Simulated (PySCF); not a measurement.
**C2H8F4O4Si3: density, localisation and related maps**

```xyz
21

C    -3.0252   -0.5636   -0.8511
Si   -1.3099   -0.5614   -0.0565
C    -1.2794   -0.5545    1.8412
O    -0.4968   -1.7890   -0.7271
O    -0.6202    0.8823   -0.5413
Si    0.5663    1.9094   -0.5728
F     0.7527    2.5157   -2.0223
F     0.2986    3.1311    0.4022
O     2.0051    1.3022   -0.1711
Si    2.7485    0.1232    0.5736
O     4.3082    0.4212    0.5008
F     2.2231   -0.0819    2.0627
F     2.3673   -1.2901   -0.0743
H    -2.9543   -0.4760   -1.9306
H    -3.6301    0.2617   -0.4906
H    -3.5516   -1.4847   -0.6279
H    -0.2617   -0.5117    2.2197
H    -1.8090    0.3027    2.2453
H    -1.7425   -1.4478    2.2489
H     0.4411   -1.9293   -0.6054
H     4.9610   -0.1426    0.9072
```

Geometry: GFN2-xTB.

All numbers below come from PBE0/6-31G*, SCF density, gas phase, non-relativistic in PySCF.

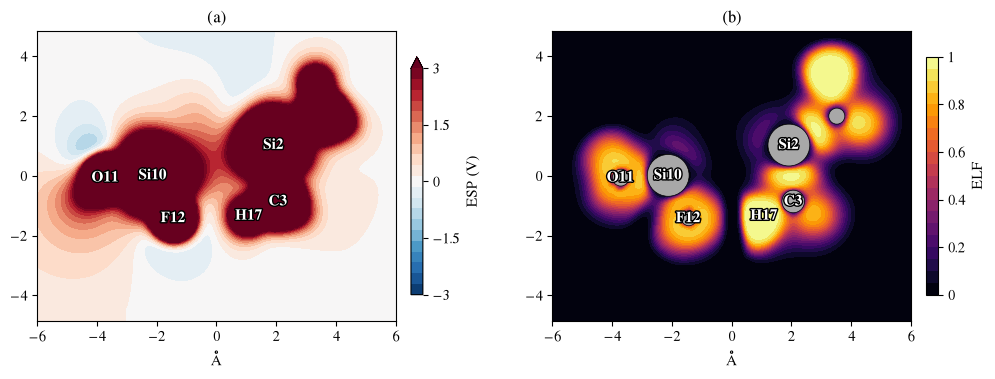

Figure 1. (a) molecular electrostatic potential; (b) ELF on the plane of atoms O11, Si10 and F12. Grey discs cover the atomic cores in the ELF map.

**Describe what can be read from this map.**

- Atoms in the plane: Si, C, O, F and H.
- Si–F (1.59 Å): the ELF peaks at about 0.85 in the valence shell of F, 0.6 Å from its nucleus, and is about 0.50 at the midpoint.
- C–Si (1.90 Å): the ELF peaks at about 0.95 between the atoms, as expected for localised, covalent bonding.
- C–H (1.09 Å): the ELF climbs to about 1 towards the hydrogen, as it does in any bond to H; an ordinary covalent bond to hydrogen.
- The ELF also peaks beside F12 and O11, away from the bonds: lone-pair regions.
- In this plane, outside the dense part of the molecule, the potential is most negative (−0.9 V) near O11.

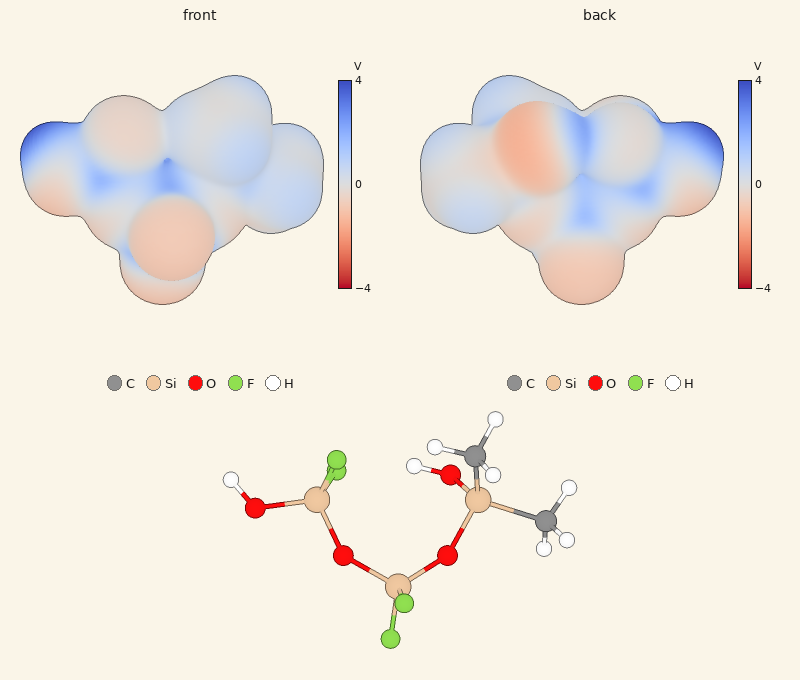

Figure 2. The electrostatic potential painted on the density surface at 0.002 e/bohr³, seen from the front and from behind; the colour scale runs from red (negative) to blue (positive). The bare structure is drawn below in the same view.

**Which sites attract a positive test charge, and which a negative one?**

A positive charge is drawn to the negative regions and a negative charge to the positive ones. The most negative region (about −1.4 V, or −32 kcal/mol for a unit charge) lies over O4, the most positive (about +3.5 V, or +81 kcal/mol for a unit charge) over H21. O4 is a likely acceptor of a hydrogen bond.

**How polar is the molecule by this calculation?**

Its dipole moment is 3.42 D.

The PBE0/6-31G* NMR shielding run behind this (21 atoms in its input) took 60 s of wall time on one thread of Arm Neoverse V2, with a peak memory of 1.2 GiB. The host was shared with other jobs.
